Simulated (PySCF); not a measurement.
# CH₉NOSi₂: core binding energies at several levels of theory, part 3 of 4

PySCF 2.14.0. Atoms count from 0. The steps go on from the part before.

## (7) X-ray photoelectron lines: HF, X2C

What the job is given:

```
{"job": {"kind": "xps", "xc": "HF"}, "charge": 0, "multiplicity": 1}
C     -0.915703    -1.316165     0.360162
N     -0.217977    -0.061186     0.110384
Si    -1.174424     1.398787     0.222130
Si     1.509252    -0.036491    -0.088905
O      2.383569     0.251535     1.300128
H     -1.829552    -1.398384    -0.254423
H     -1.218599    -1.433667     1.417356
H     -0.278346    -2.176435     0.100810
H     -2.307270     1.350588    -0.755663
H     -1.773896     1.561203     1.585739
H     -0.287054     2.559342    -0.073968
H      1.885785     1.086028    -0.982641
H      1.863218    -1.377130    -0.650971
H      2.353087    -0.425793     1.981833
```

Method: delta-SCF UKS HF, pcX-2 on the ionised atom, pcseg-1 elsewhere, spin-free X2C.

Output:

```text
ground state, core basis on atom 0 (C), 154 functions
  cycle   1  E = -751.39900761  |g| = 5.54e-01
  cycle   2  E = -751.46856996  |g| = 2.87e-01
  cycle   3  E = -751.48466795  |g| = 6.78e-02
  cycle   4  E = -751.48602505  |g| = 1.11e-02
  cycle   5  E = -751.48606337  |g| = 3.20e-03
  cycle   6  E = -751.48606645  |g| = 9.18e-04
  cycle   7  E = -751.48606678  |g| = 2.69e-04
  E(ground) = -751.48606678 Eh
hole in C 1s of atom 0
  cycle   1  E = -740.21283734  |g| = 1.49e+00
  cycle   2  E = -740.56445956  |g| = 7.67e-01
  cycle   3  E = -740.75642106  |g| = 1.10e-01
  cycle   4  E = -740.76152737  |g| = 2.52e-02
  cycle   5  E = -740.76213418  |g| = 1.68e-02
  cycle   6  E = -740.76258732  |g| = 9.92e-03
  cycle   7  E = -740.76285086  |g| = 3.04e-03
  cycle   8  E = -740.76287349  |g| = 8.33e-04
  cycle   9  E = -740.76287442  |g| = 3.72e-04
  E(ion) = -740.76287442 Eh   <S^2> = 0.7908   hole on atom = 1.000   binding energy = 291.793 eV
ground state, core basis on atom 1 (N), 154 functions
  cycle   1  E = -751.50460441  |g| = 3.53e-02
  cycle   2  E = -751.50475295  |g| = 7.99e-03
  cycle   3  E = -751.50476399  |g| = 4.57e-03
  cycle   4  E = -751.50476817  |g| = 4.88e-04
  E(ground) = -751.50476817 Eh
hole in N 1s of atom 1
  cycle   1  E = -735.95856245  |g| = 1.86e+00
  cycle   2  E = -736.34326854  |g| = 1.09e+00
  cycle   3  E = -736.67029986  |g| = 1.21e-01
  cycle   4  E = -736.67541120  |g| = 2.51e-02
  cycle   5  E = -736.67586870  |g| = 1.52e-02
  cycle   6  E = -736.67611975  |g| = 6.92e-03
  cycle   7  E = -736.67619686  |g| = 2.04e-03
  cycle   8  E = -736.67620255  |g| = 6.64e-04
  cycle   9  E = -736.67620314  |g| = 2.58e-04
  E(ion) = -736.67620314 Eh   <S^2> = 0.7769   hole on atom = 1.000   binding energy = 403.506 eV
ground state, core basis on atom 2 (Si), 165 functions
  cycle   1  E = -751.55825863  |g| = 7.69e-02
  cycle   2  E = -751.55855128  |g| = 1.87e-02
  cycle   3  E = -751.55860266  |g| = 9.42e-03
  cycle   4  E = -751.55862225  |g| = 9.42e-04
  cycle   5  E = -751.55862265  |g| = 3.17e-04
  E(ground) = -751.55862265 Eh
hole in Si 1s of atom 2
  cycle   1  E = -682.60860176  |g| = 4.32e+00
  cycle   2  E = -683.55488142  |g| = 1.00e+00
  cycle   3  E = -683.65022346  |g| = 8.94e-02
  cycle   4  E = -683.65238268  |g| = 2.78e-02
  cycle   5  E = -683.65273957  |g| = 7.78e-03
  cycle   6  E = -683.65278615  |g| = 3.23e-03
  cycle   7  E = -683.65280257  |g| = 1.68e-03
  cycle   8  E = -683.65280967  |g| = 7.91e-04
  cycle   9  E = -683.65281109  |g| = 3.68e-04
  E(ion) = -683.65281109 Eh   <S^2> = 0.7545   hole on atom = 1.000   binding energy = 1847.811 eV
hole in Si 2p of atom 2
  cycle   1  E = -747.32207795  |g| = 1.20e+00
  cycle   2  E = -747.60872947  |g| = 3.92e-01
  cycle   3  E = -747.63634605  |g| = 3.37e-02
  cycle   4  E = -747.63690542  |g| = 1.55e-02
  cycle   5  E = -747.63707817  |g| = 7.07e-03
  cycle   6  E = -747.63714682  |g| = 3.89e-03
  cycle   7  E = -747.63718152  |g| = 1.64e-03
  cycle   8  E = -747.63718845  |g| = 6.14e-04
  cycle   9  E = -747.63718911  |g| = 2.52e-04
  E(ion) = -747.63718911 Eh   <S^2> = 0.7606   hole on atom = 1.002   binding energy = 106.708 eV
  2p3/2 = 106.500 eV   2p1/2 = 107.094 eV
ground state, core basis on atom 3 (Si), 165 functions
  cycle   1  E = -751.56809895  |g| = 7.89e-02
  cycle   2  E = -751.56854079  |g| = 1.01e-02
  cycle   3  E = -751.56856312  |g| = 2.76e-03
  cycle   4  E = -751.56856526  |g| = 8.59e-04
  cycle   5  E = -751.56856560  |g| = 3.16e-04
  E(ground) = -751.56856560 Eh
hole in Si 1s of atom 3
  cycle   1  E = -682.60311445  |g| = 4.32e+00
  cycle   2  E = -683.53280480  |g| = 1.00e+00
  cycle   3  E = -683.63392218  |g| = 1.18e-01
  cycle   4  E = -683.63801163  |g| = 4.41e-02
  cycle   5  E = -683.63881413  |g| = 8.05e-03
  cycle   6  E = -683.63886575  |g| = 3.26e-03
  cycle   7  E = -683.63888191  |g| = 1.48e-03
  cycle   8  E = -683.63888689  |g| = 6.57e-04
  cycle   9  E = -683.63888773  |g| = 3.28e-04
  E(ion) = -683.63888773 Eh   <S^2> = 0.7539   hole on atom = 1.000   binding energy = 1848.461 eV
hole in Si 2p of atom 3
  cycle   1  E = -747.32018780  |g| = 1.21e+00
  cycle   2  E = -747.59572922  |g| = 4.07e-01
  cycle   3  E = -747.62923187  |g| = 5.03e-02
  cycle   4  E = -747.63017732  |g| = 2.20e-02
  cycle   5  E = -747.63043232  |g| = 6.75e-03
  cycle   6  E = -747.63048486  |g| = 3.39e-03
  cycle   7  E = -747.63050689  |g| = 1.46e-03
  cycle   8  E = -747.63051157  |g| = 6.48e-04
  cycle   9  E = -747.63051230  |g| = 3.08e-04
  E(ion) = -747.63051230 Eh   <S^2> = 0.7574   hole on atom = 1.002   binding energy = 107.160 eV
  2p3/2 = 106.965 eV   2p1/2 = 107.560 eV
ground state, core basis on atom 4 (O), 154 functions
  cycle   1  E = -751.52107489  |g| = 3.60e-02
  cycle   2  E = -751.52119186  |g| = 8.02e-03
  cycle   3  E = -751.52120139  |g| = 4.51e-03
  cycle   4  E = -751.52120491  |g| = 5.47e-04
  cycle   5  E = -751.52120508  |g| = 1.76e-04
  E(ground) = -751.52120508 Eh
hole in O 1s of atom 4
  cycle   1  E = -730.95310052  |g| = 2.20e+00
  cycle   2  E = -731.48759198  |g| = 1.13e+00
  cycle   3  E = -731.75390487  |g| = 9.84e-02
  cycle   4  E = -731.75666243  |g| = 2.32e-02
  cycle   5  E = -731.75700136  |g| = 1.40e-02
  cycle   6  E = -731.75717007  |g| = 5.11e-03
  cycle   7  E = -731.75720254  |g| = 1.44e-03
  cycle   8  E = -731.75720547  |g| = 5.26e-04
  cycle   9  E = -731.75720591  |g| = 2.21e-04
  E(ion) = -731.75720591 Eh   <S^2> = 0.7682   hole on atom = 1.000   binding energy = 537.806 eV
```

Run time: 35 s. Hardware: 1 thread of Arm Neoverse V1, shared host; peak memory 0.69 GiB.

The holes in one table. −ε is the ground-state orbital energy:

```tsv
hole	stands for	environment	ΔSCF (eV; 2p as the shell's mean)	−ε (eV)	⟨S²⟩
C1s on C0	C0	methyl carbon bonded to N	291.79	306.8	0.791
N1s on N1	N1	nitrogen bonded to C, 2 Si	403.51	423.0	0.777
Si1s on Si2	Si2	silicon bonded to N, 3 H	1847.81	1876.2	0.754
Si2p on Si2	Si2	silicon bonded to N, 3 H	106.70	115.3	0.761
Si1s on Si3	Si3	silicon bonded to N, O, 2 H	1848.46	1876.6	0.754
Si2p on Si3	Si3	silicon bonded to N, O, 2 H	107.16	115.6	0.757
O1s on O4	O4	oxygen bonded to Si, H	537.81	559.7	0.768
```

With the spin-orbit splitting: Si2 2p3/2 106.50, 2p1/2 107.09 eV; Si3 2p3/2 106.97, 2p1/2 107.56 eV. The table gives each 2p level as the mean over the whole 2p shell (two parts 2p3/2, one part 2p1/2), which differs a little from the single hole in the log.

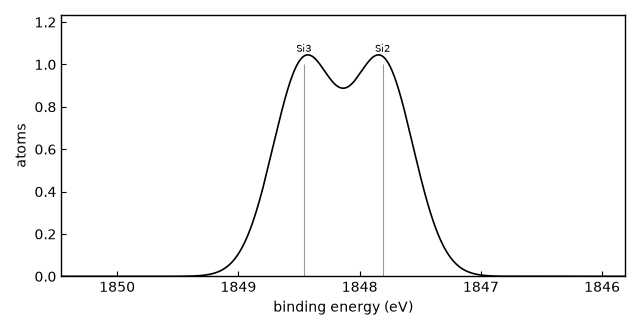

The Si1s photoelectron lines, weighted by the number of atoms. Lines are broadened to a width of 0.60 eV (Gaussian).

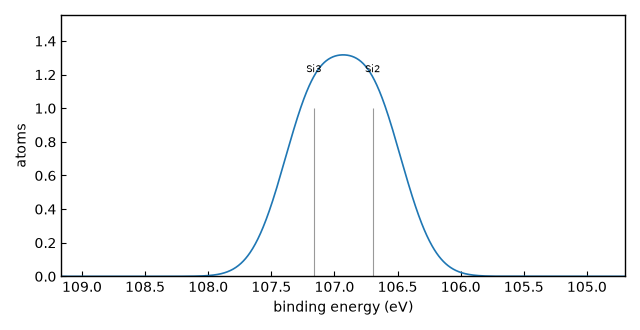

The Si2p photoelectron lines, weighted by the number of atoms. Lines are broadened to a width of 0.60 eV (Gaussian).

## (8) Core-electron binding energies: SCAN, X2C

Settings changed since step 7:

```diff
@@ -1,2 +1,2 @@
-{"job": {"kind": "xps", "xc": "HF"}, "charge": 0, "multiplicity": 1}
+{"job": {"kind": "xps", "basis": "pcX-1"}, "charge": 0, "multiplicity": 1}
 C     -0.915703    -1.316165     0.360162
```

Level: delta-SCF UKS SCAN, pcX-1 on the ionised atom, pcseg-1 elsewhere, spin-free X2C.

Output:

```text
ground state, core basis on atom 0 (C), 133 functions
  cycle   1  E = -753.48061720  |g| = 7.75e-01
  cycle   2  E = -753.18558981  |g| = 1.41e+00
  cycle   3  E = -753.59834624  |g| = 1.09e-01
  cycle   4  E = -753.60018034  |g| = 7.01e-02
  cycle   5  E = -753.60123133  |g| = 1.93e-02
  cycle   6  E = -753.60131449  |g| = 5.40e-03
  cycle   7  E = -753.60131970  |g| = 1.38e-03
  cycle   8  E = -753.60132364  |g| = 2.59e-04
  E(ground) = -753.67483518 Eh
hole in C 1s of atom 0
  cycle   1  E = -742.32280634  |g| = 1.50e+00
  cycle   2  E = -741.41157559  |g| = 1.93e+00
  cycle   3  E = -742.80844798  |g| = 3.98e-01
  cycle   4  E = -742.84451446  |g| = 2.87e-01
  cycle   5  E = -742.87548186  |g| = 7.89e-02
  cycle   6  E = -742.87798449  |g| = 1.49e-02
  cycle   7  E = -742.87809758  |g| = 5.94e-03
  cycle   8  E = -742.87811606  |g| = 4.10e-03
  cycle   9  E = -742.87812795  |g| = 1.22e-03
  cycle  10  E = -742.87813206  |g| = 3.79e-04
  E(ion) = -742.95035816 Eh   <S^2> = 0.7710   hole on atom = 1.000   binding energy = 291.828 eV
ground state, core basis on atom 1 (N), 133 functions
  cycle   1  E = -753.60258846  |g| = 5.22e-02
  cycle   2  E = -753.60187278  |g| = 7.66e-02
  cycle   3  E = -753.60310197  |g| = 1.13e-02
  cycle   4  E = -753.60312470  |g| = 5.77e-03
  cycle   5  E = -753.60313372  |g| = 9.69e-04
  cycle   6  E = -753.60313312  |g| = 2.90e-04
  E(ground) = -753.67504267 Eh
hole in N 1s of atom 1
  cycle   1  E = -738.03135638  |g| = 1.87e+00
  cycle   2  E = -737.10128131  |g| = 2.22e+00
  cycle   3  E = -738.66136497  |g| = 4.92e-01
  cycle   4  E = -738.71217133  |g| = 3.22e-01
  cycle   5  E = -738.74947972  |g| = 9.10e-02
  cycle   6  E = -738.75274053  |g| = 8.57e-03
  cycle   7  E = -738.75277387  |g| = 3.93e-03
  cycle   8  E = -738.75278216  |g| = 1.08e-03
  cycle   9  E = -738.75278300  |g| = 3.94e-04
  E(ion) = -738.82298942 Eh   <S^2> = 0.7650   hole on atom = 1.000   binding energy = 404.145 eV
ground state, core basis on atom 2 (Si), 145 functions
  cycle   1  E = -753.70051767  |g| = 1.84e-01
  cycle   2  E = -753.69998030  |g| = 6.77e-02
  cycle   3  E = -753.69913085  |g| = 8.68e-02
  cycle   4  E = -753.70086968  |g| = 9.74e-03
  cycle   5  E = -753.70088159  |g| = 3.81e-03
  cycle   6  E = -753.70088508  |g| = 2.86e-04
  E(ground) = -753.73241817 Eh
hole in Si 1s of atom 2
  cycle   1  E = -684.76708519  |g| = 4.35e+00
  cycle   2  E = -684.73671313  |g| = 2.15e+00
  cycle   3  E = -685.42191955  |g| = 8.26e-01
  cycle   4  E = -685.77577532  |g| = 3.31e-01
  cycle   5  E = -685.80638957  |g| = 1.74e-01
  cycle   6  E = -685.81874671  |g| = 3.25e-02
  cycle   7  E = -685.81892860  |g| = 2.52e-02
  cycle   8  E = -685.81923739  |g| = 4.91e-03
  cycle   9  E = -685.81924796  |g| = 1.38e-03
  cycle  10  E = -685.81924902  |g| = 3.86e-04
  E(ion) = -685.85921823 Eh   <S^2> = 0.7522   hole on atom = 1.000   binding energy = 1846.924 eV
hole in Si 2p of atom 2
  cycle   1  E = -749.42410948  |g| = 1.23e+00
  cycle   2  E = -749.29521702  |g| = 1.07e+00
  cycle   3  E = -749.70086654  |g| = 2.74e-01
  cycle   4  E = -749.73579385  |g| = 1.28e-01
  cycle   5  E = -749.74136628  |g| = 4.87e-02
  cycle   6  E = -749.74253411  |g| = 6.75e-03
  cycle   7  E = -749.74255131  |g| = 2.74e-03
  cycle   8  E = -749.74255566  |g| = 1.04e-03
  cycle   9  E = -749.74255609  |g| = 4.32e-04
  E(ion) = -749.78559730 Eh   <S^2> = 0.7517   hole on atom = 1.002   binding energy = 107.398 eV
  2p3/2 = 107.168 eV   2p1/2 = 107.789 eV
ground state, core basis on atom 3 (Si), 145 functions
  cycle   1  E = -753.70166908  |g| = 1.86e-01
  cycle   2  E = -753.70174753  |g| = 4.93e-02
  cycle   3  E = -753.70173451  |g| = 4.54e-02
  cycle   4  E = -753.70213025  |g| = 1.39e-02
  cycle   5  E = -753.70216189  |g| = 1.48e-03
  cycle   6  E = -753.70216296  |g| = 5.22e-04
  cycle   7  E = -753.70216418  |g| = 8.43e-05
  E(ground) = -753.73401199 Eh
hole in Si 1s of atom 3
  cycle   1  E = -684.75419412  |g| = 4.35e+00
  cycle   2  E = -684.84735602  |g| = 2.12e+00
  cycle   3  E = -685.43896608  |g| = 8.09e-01
  cycle   4  E = -685.74295046  |g| = 3.51e-01
  cycle   5  E = -685.78990604  |g| = 1.41e-01
  cycle   6  E = -685.79923215  |g| = 4.06e-02
  cycle   7  E = -685.79957401  |g| = 2.98e-02
  cycle   8  E = -685.79992392  |g| = 4.88e-03
  cycle   9  E = -685.79993378  |g| = 1.85e-03
  cycle  10  E = -685.79993611  |g| = 3.02e-04
  E(ion) = -685.83971116 Eh   <S^2> = 0.7520   hole on atom = 1.000   binding energy = 1847.498 eV
hole in Si 2p of atom 3
  cycle   1  E = -749.41493950  |g| = 1.23e+00
  cycle   2  E = -749.29205620  |g| = 1.09e+00
  cycle   3  E = -749.67631166  |g| = 3.24e-01
  cycle   4  E = -749.72273925  |g| = 1.35e-01
  cycle   5  E = -749.72992169  |g| = 4.66e-02
  cycle   6  E = -749.73087943  |g| = 2.02e-02
  cycle   7  E = -749.73104010  |g| = 5.70e-03
  cycle   8  E = -749.73104900  |g| = 1.86e-03
  cycle   9  E = -749.73105253  |g| = 3.93e-04
  E(ion) = -749.77380175 Eh   <S^2> = 0.7519   hole on atom = 1.003   binding energy = 107.763 eV
  2p3/2 = 107.575 eV   2p1/2 = 108.197 eV
ground state, core basis on atom 4 (O), 133 functions
  cycle   1  E = -753.60376840  |g| = 3.48e-02
  cycle   2  E = -753.60379720  |g| = 2.54e-02
  cycle   3  E = -753.60396439  |g| = 9.44e-03
  cycle   4  E = -753.60398033  |g| = 4.52e-03
  cycle   5  E = -753.60398382  |g| = 6.81e-04
  cycle   6  E = -753.60398552  |g| = 3.00e-04
  E(ground) = -753.67493959 Eh
hole in O 1s of atom 4
  cycle   1  E = -733.01026494  |g| = 2.21e+00
  cycle   2  E = -731.32800977  |g| = 2.48e+00
  cycle   3  E = -733.51936333  |g| = 7.85e-01
  cycle   4  E = -733.66280960  |g| = 5.56e-01
  cycle   5  E = -733.80478721  |g| = 1.39e-01
  cycle   6  E = -733.81371786  |g| = 1.85e-02
  cycle   7  E = -733.81388150  |g| = 7.71e-03
  cycle   8  E = -733.81391086  |g| = 2.71e-03
  cycle   9  E = -733.81391545  |g| = 8.68e-04
  cycle  10  E = -733.81391504  |g| = 2.52e-04
  E(ion) = -733.88623256 Eh   <S^2> = 0.7613   hole on atom = 1.000   binding energy = 538.478 eV
```

Run time: 41 s. Hardware: 1 thread of Arm Neoverse V1, shared host; peak memory 0.48 GiB.

Binding energies by hole, beside the orbital energy of the ground state; the difference holds orbital relaxation and, for a density functional, its self-interaction error:

```tsv
hole	stands for	environment	ΔSCF (eV; 2p as the shell's mean)	−ε (eV)	⟨S²⟩
C1s on C0	C0	methyl carbon bonded to N	291.83	274.5	0.771
N1s on N1	N1	nitrogen bonded to C, 2 Si	404.14	385.6	0.765
Si1s on Si2	Si2	silicon bonded to N, 3 H	1846.92	1793.6	0.752
Si2p on Si2	Si2	silicon bonded to N, 3 H	107.37	96.4	0.752
Si1s on Si3	Si3	silicon bonded to N, O, 2 H	1847.50	1794.0	0.752
Si2p on Si3	Si3	silicon bonded to N, O, 2 H	107.78	96.7	0.752
O1s on O4	O4	oxygen bonded to Si, H	538.48	516.3	0.761
```

With the spin-orbit splitting: Si2 2p3/2 107.17, 2p1/2 107.79 eV; Si3 2p3/2 107.58, 2p1/2 108.20 eV. The table gives each 2p level as the mean over the whole 2p shell (two parts 2p3/2, one part 2p1/2), which differs a little from the single hole in the log.

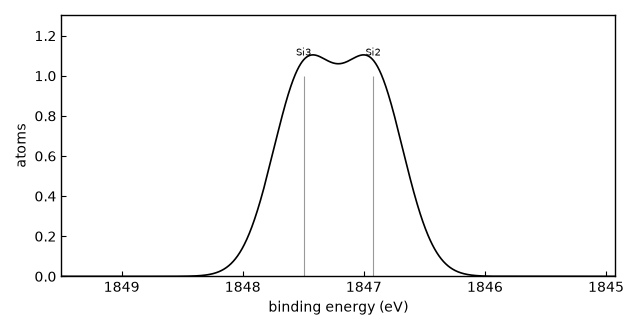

The Si1s photoelectron lines, weighted by the number of atoms. Lines are broadened to a width of 0.60 eV (Gaussian).

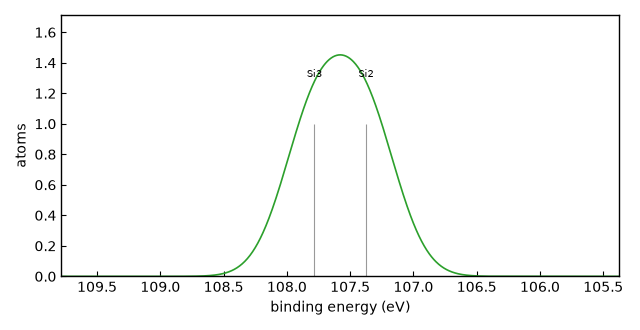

The Si2p photoelectron lines, weighted by the number of atoms. Lines are broadened to a width of 0.60 eV (Gaussian).

(Continued in part 4 of 4.)
